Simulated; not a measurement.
SnH5Cl: several calculations on one system

Part 1: Relaxation

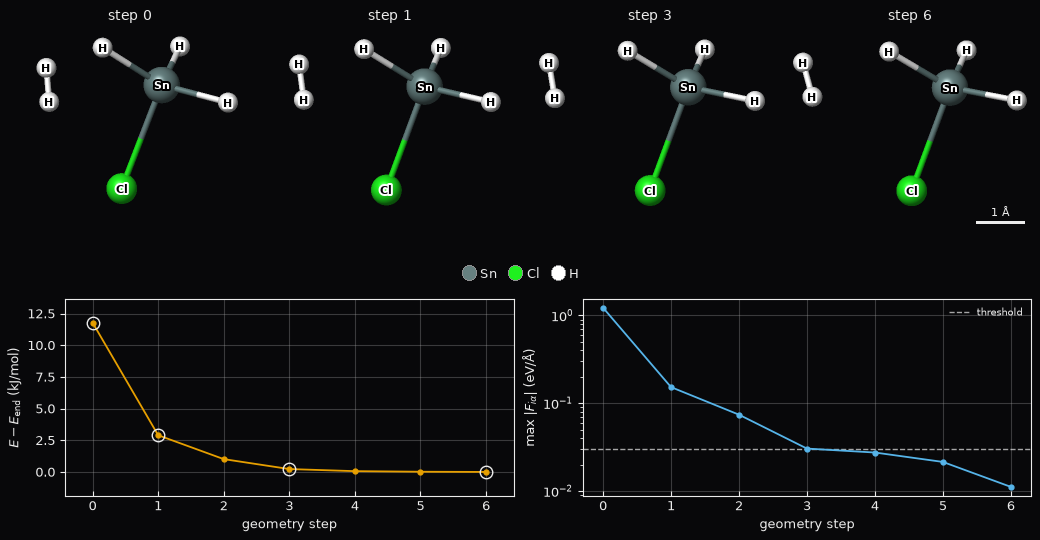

Frames of a relaxation of SnH₅Cl, marked on the history of the run. The picture is a ball-and-stick view, seen at a tilt.

The run was meant to prepare an end point of a later path (reaction) calculation, from a guessed geometry; whether the relaxed structure still is that end point isn't judged here.

Level of theory: RKS PBE-D4/def2-mTZVP. Settings: no spin polarisation; force threshold 0.03 eV/Å; at most 50 steps.

**Describe the path.**

An H atom moves most after the best rigid fit: 0.60 Å. By element the largest moves are H 0.60 Å, Cl 0.26 Å, Sn 0.22 Å. Some distances before and after: H–H 0.714 → 0.752 Å, Cl–Sn 2.401 → 2.375 Å. Among the angles between lasting bonds that change: Cl–Sn–H 103.1° → 105.5°. After 6 geometry steps the energy has fallen by 11.8 kJ/mol. The largest force component goes from 1.2 to 0.011 eV/Å. From step 0 to 1: an H atom moves most (0.20 Å), energy −8.89 kJ/mol. From step 1 to 3: an H atom moves most (0.26 Å), energy −2.67 kJ/mol. From step 3 to 6: an H atom moves most (0.15 Å), energy −0.23 kJ/mol.

| step | E − E(0), kJ/mol | largest force component, eV/Å |
| --- | --- | --- |
| 0 | 0.00 | 1.2267 |
| 1 | -8.89 | 0.1529 |
| 2 | -10.77 | 0.0742 |
| 3 | -11.56 | 0.0305 |
| 4 | -11.72 | 0.0275 |
| 5 | -11.77 | 0.0215 |
| 6 | -11.78 | 0.0112 |

Limits of the set-up: the start holds two separate molecules, 2.6 Å apart at their closest, whose relative position is a soft coordinate.

Part 2: Relaxation

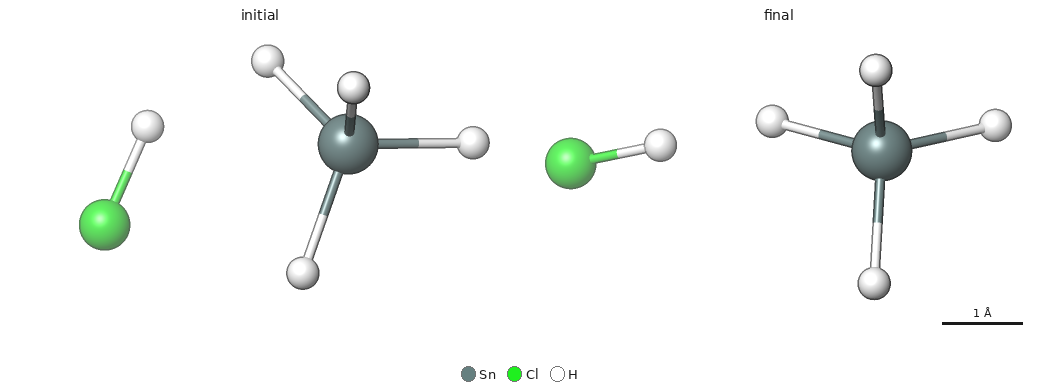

The structure of SnH5Cl before (left) and after (right) a relaxation, at one scale.

The picture is a ball-and-stick view, seen at a tilt.

The run was meant to prepare an end point of a later path (reaction) calculation, from a guessed geometry; whether the relaxed structure still is that end point isn't judged here.

The calculation used an electronic-structure code, RKS PBE-D4/def2-mTZVP. (no spin polarisation; force threshold 0.03 eV/Å; at most 50 steps)

**What changed between the two?**

Over 16 accepted moves (19 points after the start) the energy falls by 0.138 eV. Largest force component: 0.76 eV/Å at the start, 0.014 eV/Å at the end. The line search rejected the trial steps at points 7, 12, 18 of the run, counted from 0. The forces were under the threshold at step 10 (counted from 0), but the run went on from there. The atom that moves furthest after the best rigid fit is the Cl atom (1.21 Å). Largest moves by element: Cl 1.21 Å, H 0.81 Å, Sn 0.25 Å. Some distances before and after: Cl–H 1.343 → 1.321 Å, H–Sn 1.725 → 1.718 Å. Bond angles that change, for instance: H–Sn–H 114.1° → 107.9°.

Part 3: Path

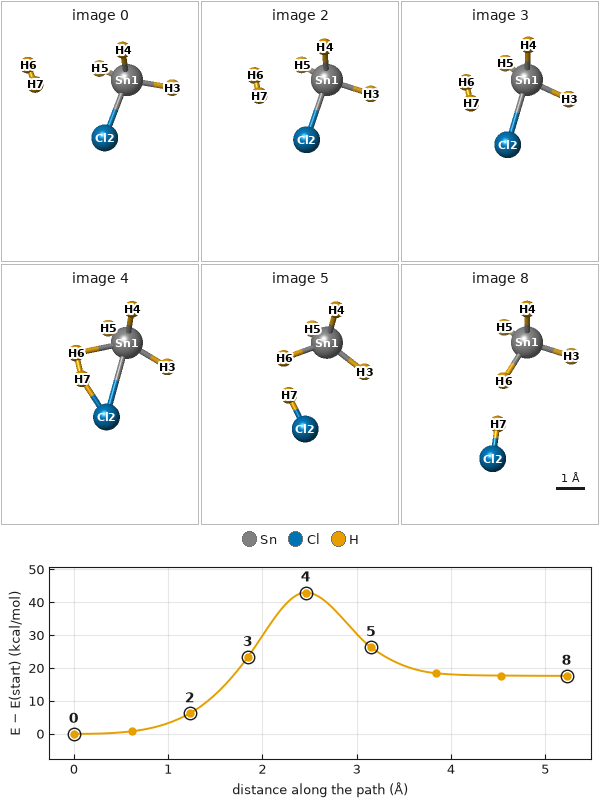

A search for the minimum-energy path of SnH$_{5}$Cl, made up at the start of SnH3Cl and H$_{2}$ by the nudged elastic band. Images are numbered from 0 (start) to 8 (end). Style: ball-and-stick. Shown at a tilt.

Theory: RKS PBE-D4/def2-mTZVP. Settings: 7 movable images; climbing image; force threshold 0.03 eV/Å; iteration limit 60; starting path through a guess of the saddle point.

### Describe the mechanism and the energy profile.

Forward barrier 43.0 kcal/mol, backward barrier 25.3 kcal/mol, with image 4 at the top; the reaction energy is +17.6 kcal/mol. Breaking: H6–H7 (0.75 → 0.96 at the top → 1.65 Å), Sn1–Cl2 (2.37 → 2.93 at the top → 4.61 Å). Forming: Cl2–H7 (3.19 → 1.65 at the top → 1.32 Å), Sn1–H6 (3.76 → 1.99 at the top → 1.74 Å). The band converged in 16 iterations. The largest component of the band force went from 4 to 0.014 eV/Å. The climbing image converged on the top of the path. Its vibrational analysis gives 2 imaginary modes over 30i cm⁻¹, so it isn't confirmed as a transition state.

Limits of the set-up: the start holds two separate molecules, 3.2 Å apart at their closest, whose relative position is a soft coordinate.

Cost: 2.5 min on 1 thread of AMD EPYC 7R43 64-Core Processor (Zen 3), with other jobs on the host, peak memory 0.15 GiB.
